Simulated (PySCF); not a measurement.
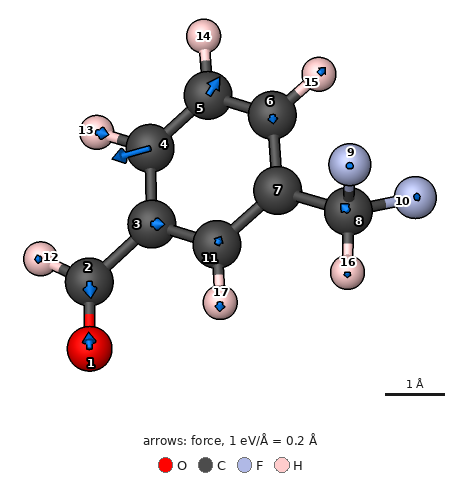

Starting geometry of C8H6F2O with the computed forces as blue arrows. Style: ball-and-stick. Shown at a tilt.

The start comes from GFN2-xTB. Its atoms were then displaced at random by about 0.01 Å.

Level of theory: PBE0-D3(BJ)/def2-SVP geometry optimisation, gas phase in PySCF. 

> What follows when this structure is relaxed?

It isn't relaxed: the largest force vector, on C4, is 3.85 eV/Å. The final displacements follow the starting forces only in part (cosine between the two patterns 0.30). After 13 geometry steps the energy has fallen by 4.34 kcal/mol. F10 moves most after the best rigid fit: 0.12 Å. By element the largest moves are F 0.12 Å, H 0.08 Å, C 0.04 Å, O 0.02 Å. Near-neighbour distances that change, for instance: C4–H13 1.140 → 1.094 Å, C4–C5 1.349 → 1.395 Å, C11–H17 1.070 → 1.094 Å, O1–C2 1.225 → 1.205 Å. Bond angles that change, for instance: C3–C4–H13 116.6° → 119.6°, C3–C4–C5 123.0° → 120.1°, C2–C3–C4 123.4° → 120.5°.

Time and hardware: the PBE0-D3(BJ)/def2-SVP geometry optimisation behind this (17 atoms in its input) took 3.7 min of wall time on one thread of Intel Xeon Platinum 8488C, with a peak memory of 0.78 GiB. The host was shared with other jobs, which can slow a run.
